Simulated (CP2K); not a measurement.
# C3H9SSi (SMILES C[C](C)S[SiH3]): GFN1-xTB

Aim: the energy difference between two shapes of C3H9SSi at GFN1-xTB, from 2 runs. 

The results are computed with CP2K 2026.2.

2 further runs of the same task are left out: 2 that didn't finish.

## (1) The system as given

C3H9SSi has 14 atoms, charge 0, and is taken as a doublet. As SMILES, `C[C](C)S[SiH3]`. Geometry: relaxed at GFN2-xTB. This is one conformer, not always the lowest.

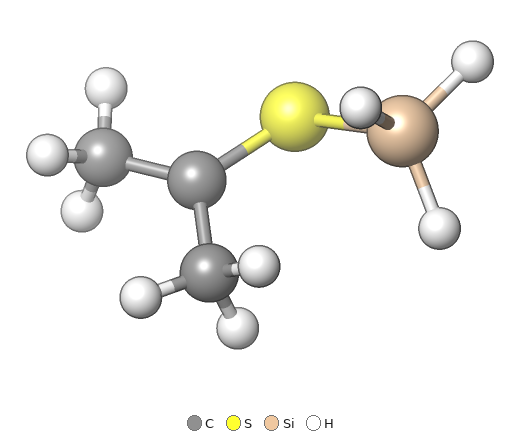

Viewed from a chosen angle; carbon grey, sulfur yellow, silicon light orange, hydrogen white.

## (2) The energy at GFN1-xTB

The input, mol.inp:

```
&GLOBAL
  PROJECT_NAME mol
  RUN_TYPE ENERGY
  PRINT_LEVEL MEDIUM
&END

&FORCE_EVAL
  METHOD QS
  &DFT
    MULTIPLICITY 2
    UNRESTRICTED_KOHN_SHAM T
    ! Quickstep
    &QS
      METHOD XTB
      EPS_DEFAULT 1.0E-10
      &XTB
        GFN_TYPE 1
        CHECK_ATOMIC_CHARGES F
      &END
    &END
    ! cluster boundary conditions
    &POISSON
      PERIODIC NONE
      POISSON_SOLVER ANALYTIC
    &END
    &SCF
      SCF_GUESS ATOMIC
      EPS_SCF 1.0E-06
      MAX_SCF 40
      &OT
        MINIMIZER CG
        PRECONDITIONER FULL_ALL
      &END
      &OUTER_SCF
        EPS_SCF 1.0E-06
        MAX_SCF 8
      &END
    &END
    &PRINT
      &MOMENTS
        PERIODIC F
        REFERENCE COM
        MAX_MOMENT 1
      &END
      &MO_CUBES
        NLUMO 1
        NHOMO -1
        WRITE_CUBE F
      &END
      &HIRSHFELD OFF
      &END
    &END
  &END
  ! atoms, cell and kinds
  &SUBSYS
    &CELL
      ABC 13.6 14.8 15.3
      PERIODIC NONE
    &END
    &COORD
      C     -1.183200     1.531200     0.977260
      C     -0.386310     0.445650     0.346780
      C      0.636820    -0.271090     1.152220
      S     -1.033810    -0.265310    -1.093620
      Si     0.626510    -1.233540    -2.074520
      H     -0.526470     2.338490     1.309420
      H     -1.903940     1.932430     0.269920
      H     -1.727560     1.173620     1.857830
      H      0.227370    -1.174380     1.620640
      H      1.001660     0.380630     1.944950
      H      1.483910    -0.583040     0.536170
      H      1.008360    -2.420420    -1.316000
      H      1.737470    -0.294080    -2.169940
      H      0.039170    -1.560150    -3.361110
    &END
    &TOPOLOGY
      &CENTER_COORDINATES
      &END
    &END
  &END
&END
```

Command:

```sh
$ OMP_NUM_THREADS=1 cp2k.psmp -i mol.inp -o mol.out
```

The log of the run, shortened:

```text
CP2K| version string:                                       CP2K version 2026.2
[...]
 GLOBAL| Method name                                                        CP2K
[...]
 GLOBAL| Run type                                                         ENERGY
[...]
                             - Atoms:                                         14
[...]
                             - Spherical basis functions:                     48
[...]
 Number of electrons:                                                         16
[...]
     1 OT CG       0.15E+00    0.0     0.01554678       -16.7154703235 -1.67E+01
[...]
    11 OT CG       0.21E+00    0.0     0.00000062       -16.7390452696 -2.26E-10
  *** SCF run converged in    11 steps ***
[...]
 TB_DIPOLE| Moment [Debye]          0.37809865       0.22079078       0.79872311
 TB_DIPOLE| Derivative [a.u.]       0.00000000       0.00000000       0.00000000
[...]
 ENERGY| Total FORCE_EVAL ( QS ) energy [hartree]            -16.739045269559590
[...]
```

Run time: 1.4 s. Hardware: 1 thread of Intel Xeon 6975P-C (Granite Rapids), shared host; peak memory 0.2 GiB.

## (3) The distorted shape at the same level

The input, job.inp:

```
&FORCE_EVAL
   METHOD Quickstep
   &DFT
      MULTIPLICITY 2
      UKS T
      &QS
         METHOD XTB
         EPS_DEFAULT 1.0E-10
         &XTB
            GFN_TYPE 1
            CHECK_ATOMIC_CHARGES F
         &END XTB
      &END QS
      ! isolated system
      &POISSON
         PERIODIC NONE
         POISSON_SOLVER ANALYTIC
      &END POISSON
      ! self-consistent field
      &SCF
         SCF_GUESS ATOMIC
         EPS_SCF 1.0E-06
         MAX_SCF 40
         &OT
            MINIMIZER CG
            PRECONDITIONER FULL_ALL
         &END OT
         &OUTER_SCF
            EPS_SCF 1.0E-06
            MAX_SCF 8
         &END OUTER_SCF
      &END SCF
      &PRINT
         &MOMENTS
            PERIODIC F
            REFERENCE COM
            MAX_MOMENT 1
         &END MOMENTS
         &MO_CUBES
            NLUMO 1
            NHOMO -1
            WRITE_CUBE F
         &END MO_CUBES
         &HIRSHFELD OFF
         &END HIRSHFELD
      &END PRINT
   &END DFT
   &SUBSYS
      ! box in angstrom
      &CELL
         ABC 13.6 14.8 15.3
         PERIODIC NONE
      &END CELL
      &COORD
         C     -1.190015     1.551886     1.013141
         C     -0.388607     0.452694     0.384090
         C      0.637075    -0.261636     1.157446
         S     -1.018814    -0.268252    -1.063408
         Si     0.628837    -1.214925    -2.104092
         H     -0.531418     2.346450     1.334041
         H     -1.889495     1.937412     0.276918
         H     -1.742614     1.170072     1.874207
         H      0.260849    -1.197833     1.640025
         H      1.016503     0.353462     1.937375
         H      1.460017    -0.600923     0.531518
         H      0.972164    -2.413384    -1.327836
         H      1.747499    -0.317801    -2.187824
         H      0.052472    -1.537680    -3.328693
      &END COORD
      &TOPOLOGY
         &CENTER_COORDINATES
         &END CENTER_COORDINATES
      &END TOPOLOGY
   &END SUBSYS
&END FORCE_EVAL

&GLOBAL
   PROJECT_NAME job
   RUN_TYPE ENERGY
   PRINT_LEVEL MEDIUM
&END GLOBAL
```

Command:

```sh
$ OMP_NUM_THREADS=1 cp2k.psmp -i job.inp -o job.out
```

The log of the run, shortened:

```text
CP2K| version string:                                       CP2K version 2026.2
[...]
 GLOBAL| Method name                                                        CP2K
[...]
 GLOBAL| Run type                                                         ENERGY
[...]
                             - Atoms:                                         14
[...]
                             - Spherical basis functions:                     48
[...]
 Number of electrons:                                                         16
[...]
     1 OT CG       0.15E+00    0.0     0.01595596       -16.7106103146 -1.67E+01
[...]
    11 OT CG       0.17E+00    0.0     0.00000072       -16.7355789213 -3.69E-10
  *** SCF run converged in    11 steps ***
[...]
 TB_DIPOLE| Moment [Debye]          0.39971802       0.28313440       0.69424530
 TB_DIPOLE| Derivative [a.u.]       0.00000000       0.00000000       0.00000000
[...]
 ENERGY| Total FORCE_EVAL ( QS ) energy [hartree]            -16.735578921310680
[...]
```

Wall time 1.1 s (1 thread of Intel Xeon 6975P-C (Granite Rapids), shared host); peak memory 0.2 GiB.

## (4) Outcome

Level: GFN1-xTB.

| quantity | value |
| --- | --- |
| first shape: total energy | -16.73905 Eh |
| first shape: dipole moment (from atomic charges alone) | 0.91 D |
| first shape: HOMO energy (highest over α and β) | -8.64 eV |
| first shape: dispersion energy | -15.07 kJ/mol |
| distorted shape: total energy | -16.73558 Eh |
| distorted shape: dipole moment (from atomic charges alone) | 0.85 D |
| distorted shape: HOMO energy (highest over α and β) | -8.63 eV |
| distorted shape: dispersion energy | -15.04 kJ/mol |
| energy change with the atoms displaced | 0.094 eV |

In words: With the atoms displaced the energy rises by 0.09 eV (9.1 kJ/mol). The first shape isn't relaxed at this level, so the change isn't measured from a minimum. The dipole (first shape) comes from point charges on the atoms alone, without atomic dipoles, so it is partial. The dipole (distorted shape) comes from point charges on the atoms alone, without atomic dipoles, so it is partial.
